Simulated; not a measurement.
**3-layer alpha-Ga2S3 ferroelectric layer (AB) in a perpendicular field**

Aim: how the 3-layer alpha-Ga2S3 ferroelectric layer (AB) screens a field along its normal, and what the field does to its bands. A positive field points along +c.

Calculated with an electronic-structure code; plane-wave DFT, PBE-D3(BJ), built-in PAW.

## Step 1: Set-up

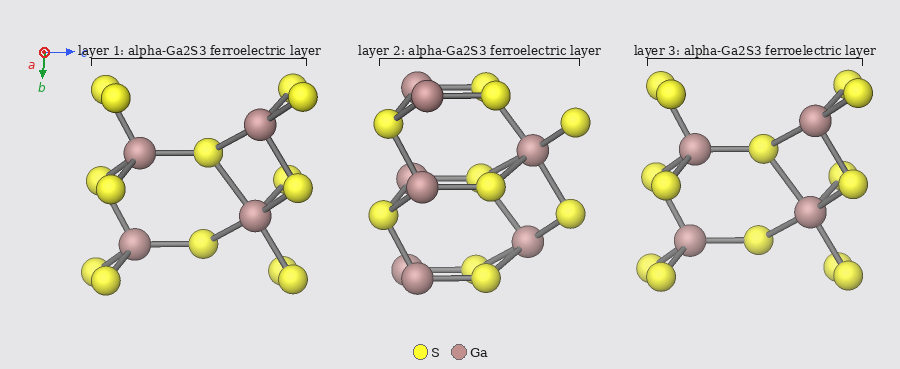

Start, viewed from the side, with the c axis across the page; sulfur yellow, gallium pink. 1×2×1 cells are drawn. Bonds to atoms that aren't drawn are left out. Some periodic images of atoms are drawn too.

The cell holds 15 atoms: 9 S and 6 Ga. Cell: a = 3.650 Å, b = 3.650 Å, c = 80.213 Å, α = 90.0°, β = 90.0°, γ = 120.0°. Regions: layer 1: alpha-Ga2S3 ferroelectric layer, 5 atoms (3 S and 2 Ga); layer 2: alpha-Ga2S3 ferroelectric layer, 5 atoms (3 S and 2 Ga); layer 3: alpha-Ga2S3 ferroelectric layer, 5 atoms (3 S and 2 Ga). Vacuum lies along c.

## Step 2: Relaxation

The starting cell is a guess, so the in-plane lattice and the atoms are relaxed first, with the slab cut off from its images along the normal.

input.yaml

```yaml
crystal:
  lattice:
    - [3.65, 0.0, 0.0]
    - [-1.825, 3.1609927238, 0.0]
    - [0.0, 0.0, 80.2128564586]
  atoms:
    - { symbol: S, position: [0.0, 0.0, 0.3465778583] }
    - { symbol: Ga, position: [0.3333333333, 0.6666666667, 0.3606342661] }
    - { symbol: S, position: [0.3333333333, 0.6666666667, 0.3889339689] }
    - { symbol: Ga, position: [0.6666666667, 0.3333333333, 0.4083420904] }
    - { symbol: S, position: [0.0, 0.0, 0.4239256272] }
    - { symbol: S, position: [0.6666666667, 0.3333333333, 0.4613261156] }
    - { symbol: Ga, position: [0.0, 0.0, 0.4753825233] }
    - { symbol: S, position: [0.0, 0.0, 0.5036822262] }
    - { symbol: Ga, position: [0.3333333333, 0.6666666667, 0.5230903476] }
    - { symbol: S, position: [0.6666666667, 0.3333333333, 0.5386738844] }
    - { symbol: S, position: [0.0, 0.0, 0.5760743728] }
    - { symbol: Ga, position: [0.3333333333, 0.6666666667, 0.5901307805] }
    - { symbol: S, position: [0.3333333333, 0.6666666667, 0.6184304834] }
    - { symbol: Ga, position: [0.6666666667, 0.3333333333, 0.6378386049] }
    - { symbol: S, position: [0.0, 0.0, 0.6534221417] }
  periodic: [true, true, false]
kpoints:
  mp_grid: { grid: [12, 12, 1] }
hamiltonian:
  xc: pbe
  dispersion: d3bj
scf:
  occupations: { method: fermi_dirac, width: 0.05 }
  convergence: { dr2_threshold: 1.0e-09 }
relax:
  f_tol: 0.004
  max_steps: 90
  cell: {}
output:
  write_potential: true
  write_density: true
  volumetric_format: npy
```

Started as:

```console
$ dft run input.yaml --threads 8 --pin off --max-ram 12288MiB --backend cpu --events-out ev --progress --plain --runs-dir out
```

Numbers of over 12 decimals in the logs are rounded to 6 here.

Output:

```text
Warning: relax.cell: scf.convergence.dr2_threshold = 1e-9 eV is looser than the 1.25203473143e-10 eV advised for a relaxation that steers and ends on the stress (1e-10 eV for each atom of the cell: 15, times the square of relax.cell.stress_2d_tol = 0.05 N/m over 34.6 Å (the atoms' height at the walk's start and 5 Å past either face), 1.445e-2 GPa, over a crystal's default 0.05). What an SCF threshold leaves in a stress goes as its square root, and in the free energy as the threshold itself, and one threshold admits the most on a small cell: [figures from the program's tests cut] Set scf.convergence.dr2_threshold to 1.25203473143e-10 eV or tighter. [rest of the remark cut]
Engine: dft, aarch64-unknown-linux-gnu
Pseudopotentials: kind: paw
Pseudopotential: S, paw, valence charge 6, recommended cutoff 420 eV (normal), S.paw
Pseudopotential: Ga, paw, valence charge 13, recommended cutoff 420 eV (normal), Ga.paw
Functional definition: PBE
  parameter kappa = 0.804
  parameter beta = 0.066725
  exchange = pbe_x(kappa = kappa, mu = beta*pi^2/3)
  correlation = pbe_c(beta = beta)
Crystal: 15 atoms, lattice volume = 925.466 Å³
Basis set: ecut = 420 eV, 17813 PW (Γ), exchange–correlation on 50×50×1080 points (8 copies of the dense FFT grid, shifted against one another)
Bands: 81, of which v1, the nominal top of the filled ones, is band 66 counted from 1 (65 counted from 0)
Symmetry: 6 space group operations
Space group: P3m1 (ITA 156), of the structure as read, at distance tolerance 9.7e-5 Å
k-points: 19 of 144 (time reversal used)
Non-local potential: S, projectors of the file, l = 0: 2, l = 1: 2, l = 2: 2
Non-local potential: Ga, projectors of the file, l = 0: 2, l = 1: 2, l = 2: 3, l = 3: 1
PAW form: soft (Blöchl's): semilocal exchange-correlation on the pseudo side does not see the compensation charge
PAW one-centre angular grid: S, 110 points (default); XC on 64 Gauss nodes
PAW one-centre angular grid: Ga, 590 points (default); XC on 64 Gauss nodes
Initial density: superposition of atomic densities (neutral atoms: chi_scale 0, normalization atom), corrected by the library's trained network
Initial wavefunctions: pseudopotential atomic-orbital guess
Functional: x = pbe(κ = 0.804, μ = 0.219515), c = pbe(β = 0.066725)
SCF iter   1: F=—  HF=-30829.439649 eV  |F-HF|=—  |Δ(HF+E_count)|=         —  Δρ=1.29e-3  dr2=1.21e0  ethr=1.77e-3  ⟨swp⟩=9.9  Hψ=8670  notcnv=0  defer=37
preconditioner: auto → Resta (q_TF=auto, 1.972 Å⁻¹)  ε∞=2.1  [insulator: Δε(μ)=1.025 eV  Ē_g=13.491 eV  σ=0.050 eV  W_gap=1.00  n_scr=50 (ndim 8)  ℏωp=14.0 eV  f_vac=0.651  D(μ)=0.00/eV (n_scr^D=0)  ε∞_Penn≈2.1  vacuum switching on, ρ_ref=1.3e-2 e/Å³]
SCF iter   2: F=—  HF=-30840.617141 eV  |F-HF|=—  |Δ(HF+E_count)|=    1.12e1  Δρ=4.11e-2  dr2=4.05e3  ethr=9.20e-4  ⟨swp⟩=5.8  Hψ=2717  notcnv=0  defer=148  recentre
preconditioner: auto → LDOS  [metal: Δε(μ)=0.051 eV  Ē_g=12.968 eV  σ=0.050 eV  W_gap=0.24  n_scr=50 (ndim 8)  ℏωp=14.0 eV  f_vac=0.651  D(μ)=5.56/eV (n_scr^D=26)  β→1.0]
SCF iter   3: F=—  HF=-30829.420719 eV  |F-HF|=—  |Δ(HF+E_count)|=    1.12e1  Δρ=7.54e-4  dr2=9.51e-1  ethr=9.20e-4  ⟨swp⟩=4.4  Hψ=2675  notcnv=0  defer=52
SCF iter   4: F=—  HF=-30829.413351 eV  |F-HF|=—  |Δ(HF+E_count)|=   7.37e-3  Δρ=8.11e-4  dr2=9.08e-1  ethr=7.21e-4  ⟨swp⟩=1.9  Hψ=1826  notcnv=0  defer=64
SCF iter   5: F=—  HF=-30829.411357 eV  |F-HF|=—  |Δ(HF+E_count)|=   1.99e-3  Δρ=6.12e-4  dr2=8.82e-1  ethr=6.88e-4  ⟨swp⟩=1.8  Hψ=1602  notcnv=0  defer=63
SCF iter   6: F=—  HF=-30829.401186 eV  |F-HF|=—  |Δ(HF+E_count)|=   1.02e-2  Δρ=5.79e-4  dr2=8.08e-1  ethr=6.68e-4  ⟨swp⟩=1.7  Hψ=1594  notcnv=0  defer=65
SCF iter   7: F=—  HF=-30829.389152 eV  |F-HF|=—  |Δ(HF+E_count)|=   1.20e-2  Δρ=5.91e-4  dr2=7.44e-1  ethr=6.12e-4  ⟨swp⟩=1.6  Hψ=1787  notcnv=0  defer=71
SCF iter   8: F=—  HF=-30829.382493 eV  |F-HF|=—  |Δ(HF+E_count)|=   6.66e-3  Δρ=5.25e-4  dr2=6.86e-1  ethr=5.64e-4  ⟨swp⟩=1.4  Hψ=1562  notcnv=0  defer=78
SCF iter   9: F=—  HF=-30829.374613 eV  |F-HF|=—  |Δ(HF+E_count)|=   7.88e-3  Δρ=5.19e-4  dr2=6.36e-1  ethr=5.20e-4  ⟨swp⟩=1.5  Hψ=1464  notcnv=0  defer=79
SCF iter  10: F=—  HF=-30829.360394 eV  |F-HF|=—  |Δ(HF+E_count)|=   1.42e-2  Δρ=4.99e-4  dr2=5.11e-1  ethr=4.82e-4  ⟨swp⟩=1.6  Hψ=1541  notcnv=0  defer=80
SCF iter  11: F=—  HF=-30829.338836 eV  |F-HF|=—  |Δ(HF+E_count)|=   2.16e-2  Δρ=6.28e-4  dr2=3.25e-1  ethr=3.87e-4  ⟨swp⟩=2.0  Hψ=1963  notcnv=0  defer=120
SCF iter  12: F=—  HF=-30829.324805 eV  |F-HF|=—  |Δ(HF+E_count)|=   1.40e-2  Δρ=1.67e-3  dr2=2.46e0  ethr=2.46e-4  ⟨swp⟩=4.4  Hψ=2965  notcnv=0  defer=135  recentre
SCF iter  13: F=—  HF=-30829.338783 eV  |F-HF|=—  |Δ(HF+E_count)|=   1.40e-2  Δρ=4.69e-4  dr2=3.91e-1  ethr=2.46e-4  ⟨swp⟩=3.3  Hψ=2142  notcnv=0  defer=116
SCF iter  14: F=—  HF=-30829.326244 eV  |F-HF|=—  |Δ(HF+E_count)|=   1.25e-2  Δρ=4.76e-4  dr2=3.13e-1  ethr=2.46e-4  ⟨swp⟩=1.2  Hψ=1799  notcnv=0  defer=117
SCF iter  15: F=—  HF=-30829.309098 eV  |F-HF|=—  |Δ(HF+E_count)|=   1.71e-2  Δρ=3.75e-4  dr2=1.82e-1  ethr=2.37e-4  ⟨swp⟩=1.2  Hψ=1421  notcnv=0  defer=117
SCF iter  16: F=—  HF=-30829.303984 eV  |F-HF|=—  |Δ(HF+E_count)|=   5.11e-3  Δρ=1.69e-4  dr2=2.66e-2  ethr=1.38e-4  ⟨swp⟩=1.9  Hψ=1909  notcnv=0  defer=116
SCF iter  17: F=—  HF=-30829.306709 eV  |F-HF|=—  |Δ(HF+E_count)|=   2.72e-3  Δρ=4.59e-4  dr2=3.39e-1  ethr=2.02e-5  ⟨swp⟩=1.9  Hψ=1795  notcnv=0  defer=116  recentre
SCF iter  18: F=—  HF=-30829.304714 eV  |F-HF|=—  |Δ(HF+E_count)|=   2.00e-3  Δρ=1.97e-4  dr2=6.05e-2  ethr=2.02e-5  ⟨swp⟩=1.3  Hψ=1453  notcnv=0  defer=116
SCF iter  19: F=—  HF=-30829.303855 eV  |F-HF|=—  |Δ(HF+E_count)|=   8.59e-4  Δρ=1.43e-4  dr2=3.31e-2  ethr=2.02e-5  ⟨swp⟩=1.3  Hψ=1819  notcnv=0  defer=119
SCF iter  20: F=—  HF=-30829.303528 eV  |F-HF|=—  |Δ(HF+E_count)|=   3.26e-4  Δρ=5.54e-5  dr2=4.70e-3  ethr=2.02e-5  ⟨swp⟩=1.3  Hψ=1431  notcnv=0  defer=119
SCF iter  21: F=—  HF=-30829.303576 eV  |F-HF|=—  |Δ(HF+E_count)|=   4.76e-5  Δρ=7.46e-5  dr2=9.17e-3  ethr=3.56e-6  ⟨swp⟩=1.5  Hψ=1573  notcnv=0  defer=119
SCF iter  22: F=—  HF=-30829.303458 eV  |F-HF|=—  |Δ(HF+E_count)|=   1.18e-4  Δρ=4.91e-6  dr2=5.10e-6  ethr=3.56e-6  ⟨swp⟩=1.2  Hψ=1431  notcnv=0  defer=119
SCF iter  23: F=—  HF=-30829.303762 eV  |F-HF|=—  |Δ(HF+E_count)|=   3.04e-4  Δρ=4.13e-6  dr2=9.64e-7  ethr=3.86e-9  ⟨swp⟩=2.8  Hψ=2371  notcnv=0  defer=119
SCF iter  24: F=—  HF=-30829.303762 eV  |F-HF|=—  |Δ(HF+E_count)|=   2.69e-7  Δρ=4.28e-6  dr2=1.41e-5  ethr=7.31e-10  ⟨swp⟩=2.5  Hψ=2206  notcnv=0  defer=119  recentre
[...]
relax step   6: F+E_penalty+E_count = -30829.75031179 eV  Δ(F+E_penalty+E_count) = -5.116e-5 eV  max|allowed force component| = 8.309e-3 eV/Å  Δτ_max = 0.0178 Å  P = -0.008 N/m  Ω = 902.132 Å³  energy of the carried Pulay correction = +1.516e-3 eV  fix = [c, alpha, beta]  reactions: c -0.000 N/m  (11 SCF iters, accepted)
[...]
relax step   7: F+E_penalty+E_count = -30829.75033385 eV  Δ(F+E_penalty+E_count) = -2.206e-5 eV  max|allowed force component| = 3.512e-3 eV/Å  Δτ_max = 0.0069 Å  P = -0.011 N/m  Ω = 902.177 Å³  energy of the carried Pulay correction = +1.513e-3 eV  fix = [c, alpha, beta]  reactions: c -0.000 N/m  (9 SCF iters, accepted)
Initial wavefunctions: pseudopotential atomic-orbital guess (no wavefunctions were taken with the density)
iter 1 solved again at ethr=1.28e-7 eV; its pass at ethr=3.10e-3 eV (dr2=1.69e-4 eV) is discarded
SCF iter   1: F=—  HF=-30829.748631 eV  |F-HF|=—  |Δ(HF+E_count)|=         —  Δρ=1.61e-5  dr2=7.95e-7  ethr=1.28e-7  ⟨swp⟩=6.3  Hψ=16971  notcnv=0
SCF iter   2: F=—  HF=-30829.748744 eV  |F-HF|=—  |Δ(HF+E_count)|=   1.13e-4  Δρ=1.30e-5  dr2=7.96e-7  ethr=6.02e-10  ⟨swp⟩=3.3  Hψ=4134  notcnv=0
SCF iter   3: F=—  HF=-30829.748744 eV  |F-HF|=—  |Δ(HF+E_count)|=   6.91e-7  Δρ=7.02e-6  dr2=6.78e-7  ethr=6.02e-10  ⟨swp⟩=2.0  Hψ=2796  notcnv=0
SCF iter   4: F=—  HF=-30829.748743 eV  |F-HF|=—  |Δ(HF+E_count)|=   2.78e-7  Δρ=3.20e-6  dr2=6.71e-7  ethr=5.13e-10  ⟨swp⟩=2.9  Hψ=3060  notcnv=0
SCF iter   5: F=—  HF=-30829.748743 eV  |F-HF|=—  |Δ(HF+E_count)|=   1.04e-7  Δρ=7.56e-7  dr2=4.16e-8  ethr=5.09e-10  ⟨swp⟩=2.9  Hψ=2998  notcnv=0
SCF iter   6: F=—  HF=-30829.748743 eV  |F-HF|=—  |Δ(HF+E_count)|=   4.00e-9  Δρ=3.00e-7  dr2=1.09e-8  ethr=3.15e-11  ⟨swp⟩=2.4  Hψ=2791  notcnv=0
iter 7 met the thresholds in force, and the SCF goes on: an eigenvalue changes by 2.10 meV, over its tolerance of 1.25 meV (output.eigenvalues, Limitations)
SCF iter   7: F=-30829.748743 eV  HF=-30829.748743 eV  |F-HF|=1.17e-9  |Δ(HF+E_count)|=  1.09e-10  Δρ=8.82e-8  dr2=6.96e-10  ethr=1.00e-12  ⟨swp⟩=15.2  Hψ=14740  notcnv=0
SCF iter   8: F=-30829.748743 eV  HF=-30829.748743 eV  |F-HF|=1.28e-9  |Δ(HF+E_count)|=   1.06e-9  Δρ=3.20e-8  dr2=5.06e-11  ethr=1.00e-12  ⟨swp⟩=7.9  Hψ=9989  notcnv=0
SCF 8 converged in 8 iterations: F = -30829.748743 eV  dr2 = 5.06e-11
relax step   8: F+E_penalty+E_count = -30829.74874319 eV  Δ(F+E_penalty+E_count) = +1.591e-3 eV  max|allowed force component| = 3.526e-3 eV/Å  Δτ_max = 0.0000 Å  P = -0.005 N/m  Ω = 902.177 Å³  fix = [c, alpha, beta]  reactions: c -0.000 N/m  stress off target by 5.31e-3 N/m on what of the cell is left free  SCF on the basis re-selected at this cell (its energy is not comparable with the rows above)  (8 SCF iters)
basis re-selected at this cell: Δ(F+E_penalty+E_count) = +1.591e-3 eV, ΔP = +0.005 N/m vs the last step (what re-selecting the basis moved, of the pressure what is left beyond the Pulay correction that the steps carried, after the strain that the cell walked since its last selection, with what the two solves' SCF thresholds leave and, on support functions, any second-order correction that the steps lacked; it is no m [...]
WARN: The output density's exchange-correlation potential varies sharply where the density is thin. Do not read a vacuum level from v_tot or v_xc, or from such a field of the output density. On a cell that repeats whose density bears no net charge and no dipole along the vacuum's axis use v_es (v_loc + v_h of the components); under efield.dipole_correction with no amplitude use v_es + v_field, which holds any externa [...]
SCF converged after 8 iterations
an eigenvalue changed by more than its tolerance at an iteration that met the thresholds in force, so the SCF went on 1 time: the last check found none over its tolerance
Free energy (F): -30829.748743 eV
Harris-Foulkes:  -30829.748743 eV  (|F-HF|=1.28e-9)
Internal energy: -30829.740869 eV  (E = F + TS)
E sigma→0 (E₀):  -30829.744806 eV
Entropy (-TS):   -0.007874 eV (-0.525 meV/atom)
Fermi energy:    -5.167317 eV
--- Per-component energies (eV) ---
  E_band       = -2058.247896
  E_kinetic    = 1654.780751
  E_local      = -1591156.297376  (includes V_loc(G=0)·N_el)
  E_nonlocal   = 2823.465128
  E_hartree    = 794148.645818
  E_xc         = -1283.554594
  E_vxc        = -1129.222689  (∫ρ·V_xc dr)
  E_paw        = -17357.129767  (= ΣΔE_a)
  E_vpaw       = -2548.265971  (= ΣTr[D̂ρ^β])
  E_aug_tail   = -0.000637  (compensation charges beyond the density's cutoff)
  E_ewald      = 780344.517810
  E_disp       = -4.168001  (pairwise vdW)
  E_smearing   = -0.007874  (= −TS)
  E_closure    = 0.000000  (closes the sum)
  Σ components = -30829.748743   (vs F -30829.748743, Δ=0.00e0)
--- Forces (eV/Å), atoms counted from 1 ---
  atom   1  S      0.00000000    -0.00000000     0.00232828
  atom   2  Ga     0.00000000     0.00000000    -0.00352633
  atom   3  S      0.00000000    -0.00000000    -0.00105000
  atom   4  Ga     0.00000000    -0.00000000     0.00018638
  atom   5  S      0.00000000     0.00000000     0.00296726
  atom   6  S      0.00000000    -0.00000000     0.00096239
  atom   7  Ga     0.00000000     0.00000000    -0.00322012
  atom   8  S     -0.00000000    -0.00000000     0.00055210
  atom   9  Ga     0.00000000    -0.00000000    -0.00016522
  atom  10  S      0.00000000     0.00000000    -0.00040934
  atom  11  S      0.00000000    -0.00000000     0.00344285
  atom  12  Ga     0.00000000     0.00000000    -0.00268315
  atom  13  S     -0.00000000    -0.00000000    -0.00007671
  atom  14  Ga     0.00000000    -0.00000000    -0.00035910
  atom  15  S      0.00000000     0.00000000     0.00104503
  max |Σ_I F_I| component: 5.71e-6 eV/Å
--- 2D stress c σ (N/m, compression-positive) ---
       -0.005310      -0.000000      -0.000000
       -0.000000      -0.005310      -0.000000
       -0.000000      -0.000000      -0.000000
  P = ½ c Tr σ = -0.0053 N/m
--- Band table (eV; the first three rows and the last of 19) ---
  k-point 0: bands = [... 62 lower, -5.5542, -5.5542, -5.4408, -5.4408, -5.1371, -4.2361, -3.6634, -3.3956, ... 11 higher]
  k-point 1: bands = [... 62 lower, -6.0673, -5.8529, -5.6100, -5.2880, -4.7515, -3.8455, -3.4030, -2.9987, ... 11 higher]
  k-point 2: bands = [... 62 lower, -6.2296, -6.1227, -6.0199, -5.2447, -4.2586, -3.4435, -3.3321, -2.6518, ... 11 higher]
  k-point 18: bands = [... 62 lower, -7.3879, -7.1435, -6.5796, -5.6496, -4.3921, -3.7022, -3.5226, -2.7080, ... 11 higher]
  the weakly bound empty levels are not read free of the cell's end (no_gap_told)
--- Relaxed structure (7 steps of the walk, 7 accepted, 1 SCFs on fresh bases) ---
  F+E_penalty+E_count = -30829.74874319 eV   max|allowed force component| = 3.526e-3 eV/Å   (the final SCF, on the basis selected at the relaxed cell)
  cell:  # Å, volume = 902.1768 Å³
    - [3.603782, 0.0, 0]
    - [-1.801891, 3.120967, 0]
    - [0, 0, 80.2128564586]
  atoms:
    - { symbol: S, position: [-1.9737298215271123e-17, -1.973729821365553e-17, 0.351036] }
    - { symbol: Ga, position: [0.333333, 0.666667, 0.364229] }
    - { symbol: S, position: [0.333333, 0.666667, 0.391722] }
    - { symbol: Ga, position: [0.666667, 0.333333, 0.410726] }
    - { symbol: S, position: [-1.9737298215271123e-17, -1.9737298213655533e-17, 0.425070] }
    - { symbol: S, position: [0.666667, 0.333333, 0.463316] }
    - { symbol: Ga, position: [-1.9737298215271126e-17, -1.973729821365554e-17, 0.476360] }
    - { symbol: S, position: [-1.9737298215271126e-17, -1.973729821365554e-17, 0.503900] }
    - { symbol: Ga, position: [0.333333, 0.666667, 0.522825] }
    - { symbol: S, position: [0.666667, 0.333333, 0.537196] }
    - { symbol: S, position: [-1.9737298215271126e-17, -1.973729821365554e-17, 0.574542] }
    - { symbol: Ga, position: [0.333333, 0.666667, 0.587595] }
    - { symbol: S, position: [0.333333, 0.666667, 0.615143] }
    - { symbol: Ga, position: [0.666667, 0.333333, 0.634214] }
    - { symbol: S, position: [-1.9737298215271126e-17, -1.9737298213655542e-17, 0.648591] }
```

It took 8 min on 8 threads of Arm Neoverse N1, shared host; peak memory 3.4 GiB; 63 min of CPU time.

The steps of the relaxation:

| step | energy less that of the first step (eV) | largest force component (eV/Å) | volume (Å³) |
| --- | --- | --- | --- |
| 1 | 0.0000 | 1.0244 | 925.47 |
| 2 | -0.3291 | 0.5701 | 925.11 |
| 3 | -0.4368 | 0.1424 | 906.81 |
| 4 | -0.4459 | 0.0575 | 900.68 |
| 5 | -0.4465 | 0.0161 | 901.45 |
| 6 | -0.4466 | 0.0083 | 902.13 |
| 7 | -0.4466 | 0.0035 | 902.18 |
| 8* | -0.4450 | 0.0035 | 902.18 |

Relaxation steps marked * repeat the geometry before them on a plane-wave basis chosen anew for their cell, so energy and pressure can jump there.

Forces are held to the 6 operations that the run works with; a distortion that breaks them can't arise in this run.

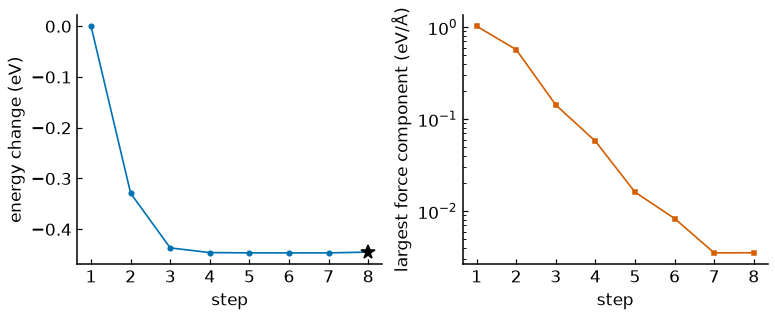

Energy and largest force along the relaxation. Stars mark steps on a basis chosen anew.

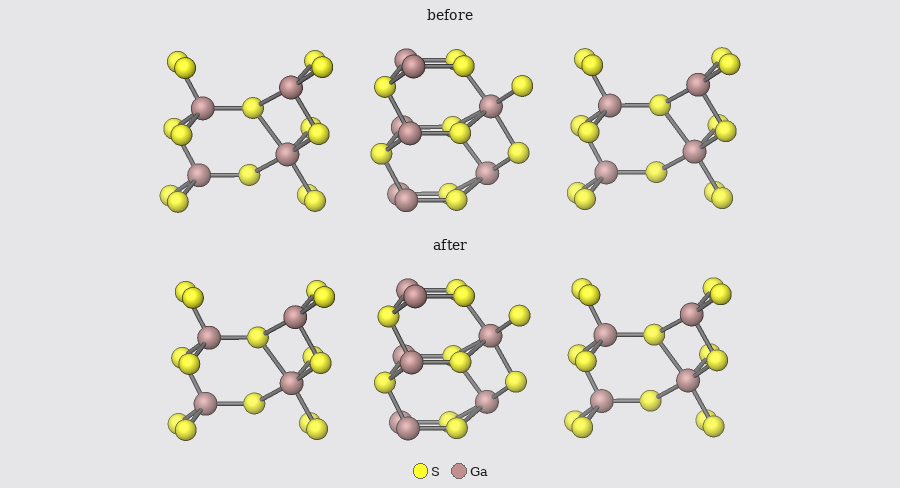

Before and after, at one scale. Bonds to atoms that aren't drawn are left out.

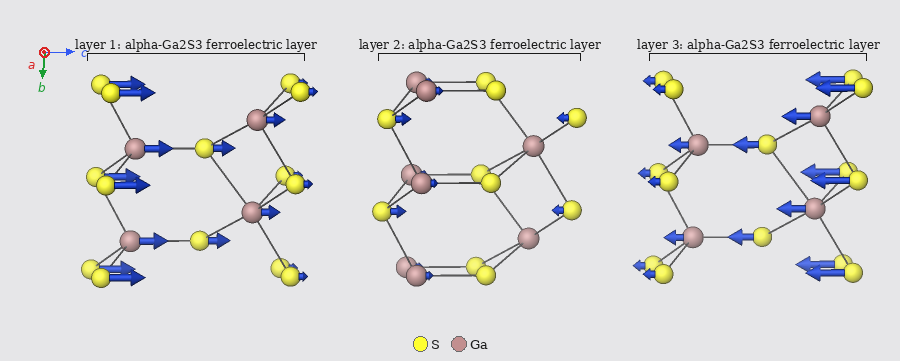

Displacements in the relaxation, exaggerated, measured against the changing cell; the longest in the cell stands for 0.39 Å. Bonds to atoms that aren't drawn are left out. 1×2×1 cells are drawn. Some periodic images of atoms are drawn too.

```csv
cell as run,before,after,change
a (Å),3.650,3.604,-1.3 %
b (Å),3.650,3.604,-1.3 %
```

The atoms that moved most (Å, along periodic axes as changes of fractional coordinates times the final cell, across vacuum about the mean position):

```csv
atom,dx,dy,dz,length
S15,0.000,0.000,-0.387,0.387
S1,0.000,0.000,0.358,0.358
Ga14,0.000,0.000,-0.291,0.291
Ga2,0.000,0.000,0.288,0.288
S13,0.000,0.000,-0.264,0.264
S3,0.000,0.000,0.224,0.224
Ga12,0.000,0.000,-0.203,0.203
Ga4,0.000,0.000,0.191,0.191
```

The relaxed structure:

```cif
data_structure
_symmetry_space_group_name_H-M 'P 1'
_symmetry_Int_Tables_number 1
_cell_length_a 3.6038
_cell_length_b 3.6038
_cell_length_c 80.2129
_cell_angle_alpha 90.000
_cell_angle_beta 90.000
_cell_angle_gamma 120.000
_cell_volume 902.18
loop_
_atom_site_label
_atom_site_type_symbol
_atom_site_fract_x
_atom_site_fract_y
_atom_site_fract_z
_atom_site_occupancy
S1 S 0.00000 0.00000 0.35104 1
Ga2 Ga 0.33333 0.66667 0.36423 1
S3 S 0.33333 0.66667 0.39172 1
Ga4 Ga 0.66667 0.33333 0.41073 1
S5 S 0.00000 0.00000 0.42507 1
S6 S 0.66667 0.33333 0.46332 1
Ga7 Ga 0.00000 0.00000 0.47636 1
S8 S 0.00000 0.00000 0.50390 1
Ga9 Ga 0.33333 0.66667 0.52283 1
S10 S 0.66667 0.33333 0.53720 1
S11 S 0.00000 0.00000 0.57454 1
Ga12 Ga 0.33333 0.66667 0.58759 1
S13 S 0.33333 0.66667 0.61514 1
Ga14 Ga 0.66667 0.33333 0.63421 1
S15 S 0.00000 0.00000 0.64859 1
```

This step gave:

```
energy at zero smearing : -30829.7448 eV
```

The lattice constant a goes from 3.650 to 3.604 Å.

(Continued in part 2 of 3.)

[Logs are printed without paths, hosts, clocks, repeated set-up lines and the standing remarks that a program may print on its own settings, such as how far it seeks lower states.]

[Hosts, paths, dates, database ids (printed as entryN), source tags and the programs' standing remarks are cut or masked in the printed files.]

[Maps of the electrostatic potential energy from the program leave out the sawtooth potential of an applied field or a dipole correction, so their vacuum need not be flat; planar profiles and work functions include it.]
